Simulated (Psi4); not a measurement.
**Excited-state calculation of C₃HP**

C₃HP, SMILES C#CC#P, computed with TDHF/def2-TZVPP, RHF (Psi4 1.11).

The geometry comes from this level: GFN2-xTB.

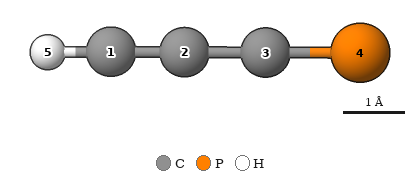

*The structure as given in the input (ball-and-stick view, seen on its broad side; atoms are numbered from 1 in the order of the input).*

Bond lengths as drawn: C–C 1.21 to 1.34 Å, C–H 1.05 Å and C–P 1.56 Å.

### Input file (calc.dat)
```python
memory 1600 mb

molecule {
  0 1
  C      0.178030     1.096660    -0.795450
  C      0.021240     0.124130    -0.089430
  C     -0.154790    -0.948700     0.693800
  P     -0.355060    -2.201220     1.610070
  H      0.310590     1.929140    -1.418980
  symmetry c1
  no_reorient
  no_com
}

set {
  basis def2-TZVPP
  save_jk true
}

from psi4.driver.procrouting.response.scf_response import tdscf_excitations
e, wfn = energy('hf', return_wfn=True)
states = tdscf_excitations(wfn, states=5, tda=False)
```

Run on 1 thread of Intel Xeon (Granite Rapids), 96 GiB of memory available, shared host.

Command:
```bash
psi4 -n 1 calc.dat calc.out
```

### Log
```
Psi4 1.11 release

   => Loading Basis Set <=

    Name: DEF2-TZVPP
    Role: ORBITAL
    Keyword: BASIS

         ---------------------------------------------------------
                                   SCF
                              RHF Reference
                        1 Threads,   1525 MiB Core
         ---------------------------------------------------------

  ==> Geometry <==

    Molecular point group: c1
    Full point group: C1

    Geometry (in Angstrom), charge = 0, multiplicity = 1:

       Center              X                  Y                   Z               Mass
    ------------   -----------------  -----------------  -----------------  -----------------
         C            0.178030000000     1.096660000000    -0.795450000000    12.000000000000
         C            0.021240000000     0.124130000000    -0.089430000000    12.000000000000
         C           -0.154790000000    -0.948700000000     0.693800000000    12.000000000000
         P           -0.355060000000    -2.201220000000     1.610070000000    30.973761998420
         H            0.310590000000     1.929140000000    -1.418980000000     1.007825032230

  Running in c1 symmetry.

  Rotational constants: A =  36074.36658  B =      0.06027  C =      0.06027 [cm^-1]
  Rotational constants: A = 1081482302.82023  B =   1806.79245  C =   1806.78995 [MHz]
  Nuclear repulsion =  102.654797531846782

  Charge       = 0
  Multiplicity = 1
  Electrons    = 34
  Nalpha       = 17
  Nbeta        = 17

  ==> Algorithm <==

  SCF Algorithm Type is DF.
  DIIS enabled.
  MOM disabled.
  Fractional occupation disabled.
  Guess Type is SAD.
  Energy threshold   = 1.00e-06
  Density threshold  = 1.00e-06
  Integral threshold = 1.00e-12

  ==> Primary Basis <==

  Basis Set: DEF2-TZVPP
    Blend: DEF2-TZVPP
    Number of shells: 53
    Number of basis functions: 149
    Number of Cartesian functions: 171
    Spherical Harmonics?: true
    Max angular momentum: 3

   => Loading Basis Set <=

    Name: (DEF2-TZVPP AUX)
    Role: JKFIT
    Keyword: DF_BASIS_SCF

  ==> Integral Setup <==

  DFHelper Memory: AOs need 0.064 GiB; user supplied 1.118 GiB.
  SCF_SUBTYPE=INCORE selected. In-core MEM_DF algorithm will be used.
  Using in-core AOs.

  ==> MemDFJK: Density-Fitted J/K Matrices <==

    J tasked:                   Yes
    K tasked:                   Yes
    wK tasked:                   No
    Memory [MiB]:              1144
    Algorithm:                 Core
    Schwarz Cutoff:           1E-12
    Mask sparsity (%):       4.9187
    Fitting Condition:        1E-10

   => Auxiliary Basis Set <=

  Basis Set: (DEF2-TZVPP AUX)
    Blend: DEF2-UNIVERSAL-JKFIT
    Number of shells: 119
    Number of basis functions: 371
    Number of Cartesian functions: 442
    Spherical Harmonics?: true
    Max angular momentum: 4

  Minimum eigenvalue in the overlap matrix is 9.7065277100E-06.
  Reciprocal condition number of the overlap matrix is 1.4991311314E-06.
    Using symmetric orthogonalization.

  ==> Pre-Iterations <==

  SCF Guess: Superposition of Atomic Densities via on-the-fly atomic UHF (no occupation information).

   -------------------------
    Irrep   Nso     Nmo
   -------------------------
     A        149     149
   -------------------------
    Total     149     149
   -------------------------

  ==> Iterations <==

                           Total Energy        Delta E     RMS |[F,P]|

   @DF-RHF iter SAD:  -453.74382740650469   -4.53744e+02   0.00000e+00
   @DF-RHF iter   1:  -454.74269307817463   -9.98866e-01   2.94129e-03 DIIS/ADIIS
   @DF-RHF iter   2:  -454.77705829682566   -3.43652e-02   2.40094e-03 DIIS/ADIIS
   @DF-RHF iter   3:  -454.85198671378276   -7.49284e-02   4.23950e-04 DIIS/ADIIS
   @DF-RHF iter   4:  -454.85439665804154   -2.40994e-03   1.65599e-04 DIIS/ADIIS
   @DF-RHF iter   5:  -454.85478547733345   -3.88819e-04   6.26860e-05 DIIS
   @DF-RHF iter   6:  -454.85484615963105   -6.06823e-05   1.74600e-05 DIIS
   @DF-RHF iter   7:  -454.85485234854360   -6.18891e-06   5.11937e-06 DIIS
   @DF-RHF iter   8:  -454.85485281484370   -4.66300e-07   1.18230e-06 DIIS
   @DF-RHF iter   9:  -454.85485285480405   -3.99604e-08   3.54111e-07 DIIS
  Energy and wave function converged.

  ==> Post-Iterations <==

    Orbital Energies [Eh]
    ---------------------

    Doubly Occupied:

       1A    -79.961433     2A    -11.293047     3A    -11.268204
       4A    -11.264174     5A     -7.506860     6A     -5.399178
       7A     -5.398607     8A     -5.398607     9A     -1.088265
      10A     -0.975131    11A     -0.828413    12A     -0.729762
      13A     -0.508876    14A     -0.486324    15A     -0.486322
      16A     -0.345855    17A     -0.345851

    Virtual:

      18A      0.037453    19A      0.037463    20A      0.153403
      21A      0.170492    22A      0.204482    23A      0.219804
      24A      0.219828    25A      0.237241    26A      0.322781
      27A      0.322787    28A      0.346380    29A      0.406308
      30A      0.406319    31A      0.411915    32A      0.440013
      33A      0.440013    34A      0.442869    35A      0.443064
      36A      0.487156    37A      0.561450    38A      0.561468
      39A      0.627771    40A      0.648716    41A      0.649068
      42A      0.681509    43A      0.697569    44A      0.725906
      45A      0.725907    46A      0.782064    47A      0.878058
      48A      0.905831    49A      0.905831    50A      0.974560
      51A      0.974601    52A      1.000202    53A      1.161870
      54A      1.201510    55A      1.201510    56A      1.228517
      57A      1.228718    58A      1.245898    59A      1.380615
      60A      1.460648    61A      1.460649    62A      1.461922
      63A      1.462141    64A      1.581978    65A      1.581978
      66A      1.627532    67A      1.631372    68A      1.632346
      69A      1.692019    70A      1.692099    71A      1.743532
      72A      1.743532    73A      1.752364    74A      1.756145
      75A      1.757665    76A      1.789093    77A      1.820859
      78A      1.820884    79A      1.895527    80A      2.004022
      81A      2.004110    82A      2.022432    83A      2.183124
      84A      2.192907    85A      2.192972    86A      2.286395
      87A      2.595740    88A      2.596211    89A      2.653256
      90A      2.747208    91A      2.747209    92A      2.751183
      93A      2.751183    94A      2.860324    95A      2.978315
      96A      2.978315    97A      3.065689    98A      3.092842
      99A      3.092842   100A      3.127046   101A      3.128441
     102A      3.135381   103A      3.227519   104A      3.227520
     105A      3.263960   106A      3.264295   107A      3.279025
     108A      3.279025   109A      3.362795   110A      3.362795
     111A      3.427787   112A      3.517949   113A      3.517950
     114A      3.601246   115A      3.601410   116A      3.763349
     117A      3.863694   118A      3.863697   119A      3.885169
     120A      3.885351   121A      3.894407   122A      4.325200
     123A      4.325767   124A      4.346673   125A      4.520086
     126A      4.520086   127A      4.728947   128A      4.729036
     129A      4.803519   130A      5.267634   131A      5.335873
     132A      5.418315   133A      5.419486   134A      5.635706
     135A      5.636097   136A      6.136362   137A      6.136362
     138A      6.259803   139A      6.462503   140A      6.462546
     141A      6.491711   142A      6.555651   143A      7.898264
     144A      7.898280   145A      8.631628   146A     16.884680
     147A     23.849580   148A     24.669743   149A     25.239337

    Final Occupation by Irrep:
              A
    DOCC [    17 ]
    NA   [    17 ]
    NB   [    17 ]

  @DF-RHF Final Energy:  -454.85485285480405

   => Energetics <=

    Nuclear Repulsion Energy =            102.6547975318467820
    One-Electron Energy =                -828.4494424224119484
    Two-Electron Energy =                 270.9397920357611724
    Total Energy =                       -454.8548528548040508

Computation Completed

Properties will be evaluated at   0.000000,   0.000000,   0.000000 [a0]

Properties computed using the SCF density matrix

 Multipole Moments:

 ------------------------------------------------------------------------------------
     Multipole            Electronic (a.u.)      Nuclear  (a.u.)        Total (a.u.)
 ------------------------------------------------------------------------------------

 L = 1.  Multiply by 2.5417464519 to convert [e a0] to [Debye]
 Dipole X            :          9.0120192           -8.9732322            0.0387870
 Dipole Y            :         55.9033523          -55.6649444            0.2384079
 Dipole Z            :        -40.9707286           40.7908534           -0.1798753
 Magnitude           :                                                    0.3011609

 ------------------------------------------------------------------------------------

	total time  =          1 seconds =       0.02 minutes

******************************************************************************************
**********                               WARNING                                **********
**********       The names of excited state variables changed between 1.5       **********
**********     and 1.6. For a quick solution, remove the symmetry specifier     **********
**********   from the variable name. For full details, see 'Notes on Psivars'   **********
**********                        in the documentation.                         **********
******************************************************************************************

         ---------------------------------------------------------
                         TDSCF excitation energies
         ---------------------------------------------------------

  ==> Options <==

     Residual threshold  : 1.0000e-04
     Initial guess       : denominators
     Reference           : RHF
     Solver type         : RPA (Hamiltonian)

  ==> Requested Excitations <==

      5 singlet states with A symmetry

  ==> Seeking the lowest 5 singlet states with A symmetry

                        Generalized Hamiltonian Solver

  ==> Options <==

    Max number of iterations        = 60
    Eigenvector tolerance           = 1.0000e-04
    Max number of expansion vectors = 1000

  => Iterations <=
                              Max[D[value]]     Max[|R|]   # vectors
  HamiltonianSolver iter   1:   2.64822e-01  1.95315e-01     20
  HamiltonianSolver iter   2:   3.65094e-02  6.70102e-02     30
  HamiltonianSolver iter   3:   1.06439e-03  1.31290e-02     40
  HamiltonianSolver iter   4:   4.99657e-05  3.11753e-03     50
  HamiltonianSolver iter   5:   1.51340e-06  6.02502e-04     60
  HamiltonianSolver iter   6:   5.70666e-08  1.48460e-04     68
  HamiltonianSolver iter   7:   3.67801e-09  5.86409e-05     70      Converged

******************************************************************************************
**********                               WARNING                                **********
**********  Length-gauge rotatory strengths are **NOT** gauge-origin invariant  **********
******************************************************************************************

                                    Excitation Energy         Total Energy        Oscillator Strength             Rotatory Strength
     #   Sym: GS->ES (Trans)        au              eV              au          au (length)    au (velocity)    au (length)    au (velocity)
    ---- -------------------- --------------- --------------- --------------- --------------- --------------- --------------- ---------------
     1        A->A (1 A)       0.09192         2.50140        -454.76293       0.0000          0.0000          0.0000          0.0000
     2        A->A (1 A)       0.11168         3.03886        -454.74318       0.0000          0.0000         -0.0000         -0.0000
     3        A->A (1 A)       0.11168         3.03886        -454.74318       0.0000          0.0000         -0.0000         -0.0000
     4        A->A (1 A)       0.21773         5.92468        -454.63712       0.0000          0.0000          0.0000         -0.0000
     5        A->A (1 A)       0.23581         6.41659        -454.61905       0.0000          0.0000          0.0000          0.0000

Contributing excitations and de-excitations
Only contributions with abs(coeff) > 1.00e-01 will be printed:

Excited State    1 (1 A):   0.09192 au   495.66 nm f = 0.0000
  Sums of squares: Xssq =  1.116470e+00; Yssq =  1.164701e-01; Xssq - Yssq =  1.000000e+00
     14a  ->  23a    -0.107688 ( 1.160%)
     15a  ->  24a    -0.107696 ( 1.160%)
     16a  ->  19a     0.715883 (51.249%)
     17a  ->  18a     0.716249 (51.301%)
     16a  <-  19a    -0.216218 ( 4.675%)
     17a  <-  18a    -0.216147 ( 4.672%)

Excited State    2 (1 A):   0.11168 au   408.00 nm f = 0.0000
  Sums of squares: Xssq =  1.049396e+00; Yssq =  4.939593e-02; Xssq - Yssq =  1.000000e+00
     16a  ->  18a    -0.702418 (49.339%)
     17a  ->  19a    -0.702408 (49.338%)
     16a  <-  18a    -0.138657 ( 1.923%)
     17a  <-  19a    -0.138663 ( 1.923%)

Excited State    3 (1 A):   0.11168 au   408.00 nm f = 0.0000
  Sums of squares: Xssq =  1.049396e+00; Yssq =  4.939593e-02; Xssq - Yssq =  1.000000e+00
     16a  ->  19a     0.702601 (49.365%)
     17a  ->  18a    -0.702224 (49.312%)
     16a  <-  19a     0.138605 ( 1.921%)
     17a  <-  18a    -0.138714 ( 1.924%)

Excited State    4 (1 A):   0.21773 au   209.27 nm f = 0.0000
  Sums of squares: Xssq =  1.020315e+00; Yssq =  2.031543e-02; Xssq - Yssq =  1.000000e+00
     14a  ->  18a    -0.591709 (35.012%)
     14a  ->  23a    -0.129713 ( 1.683%)
     15a  ->  19a     0.591242 (34.957%)
     15a  ->  24a    -0.129681 ( 1.682%)
     16a  ->  23a    -0.146845 ( 2.156%)
     16a  ->  24a    -0.275878 ( 7.611%)
     16a  ->  30a     0.124378 ( 1.547%)
     17a  ->  23a     0.275958 ( 7.615%)
     17a  ->  24a    -0.146721 ( 2.153%)
     17a  ->  29a    -0.124467 ( 1.549%)

Excited State    5 (1 A):   0.23581 au   193.22 nm f = 0.0000
  Sums of squares: Xssq =  1.007938e+00; Yssq =  7.938223e-03; Xssq - Yssq =  1.000000e+00
     14a  ->  19a     0.596383 (35.567%)
     14a  ->  24a    -0.114624 ( 1.314%)
     15a  ->  18a    -0.596414 (35.571%)
     15a  ->  23a    -0.114600 ( 1.313%)
     16a  ->  23a    -0.273574 ( 7.484%)
     16a  ->  24a     0.138101 ( 1.907%)
     16a  ->  29a     0.111321 ( 1.239%)
     17a  ->  23a     0.138332 ( 1.914%)
     17a  ->  24a     0.273731 ( 7.493%)
     17a  ->  30a    -0.111325 ( 1.239%)

******************************************************************************************
**********                               WARNING                                **********
**********       The names of excited state variables changed between 1.5       **********
**********     and 1.6. For a quick solution, remove the symmetry specifier     **********
**********   from the variable name. For full details, see 'Notes on Psivars'   **********
**********                        in the documentation.                         **********
******************************************************************************************

    Psi4 run time: 0:00:04.54
```

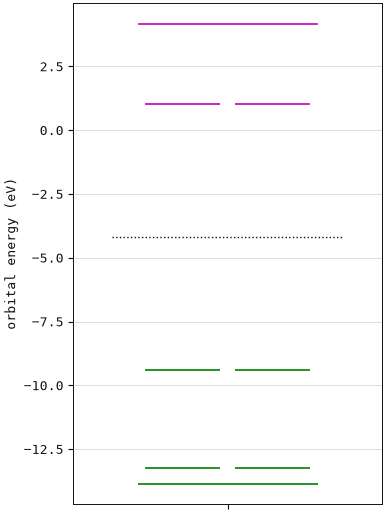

*Orbital energies near the frontier; the dotted line parts filled from empty levels, and levels within 0.02 eV of each other stand side by side.*

Highest filled −9.41 eV, lowest empty 1.02 eV, 10.43 eV apart.

### Summary

```json
{"quantity": "outcome", "value": "converged"}
{"quantity": "total energy", "value": "−454.854853 hartree"}
{"quantity": "basis functions", "value": "149"}
{"quantity": "HOMO", "value": "−9.41 eV"}
{"quantity": "LUMO", "value": "1.02 eV"}
{"quantity": "dipole moment", "value": "0.77 D"}
{"quantity": "lowest excitation", "value": "2.50 eV"}
{"quantity": "wall time", "value": "6 s"}
{"quantity": "peak memory", "value": "0.28 GiB"}
```
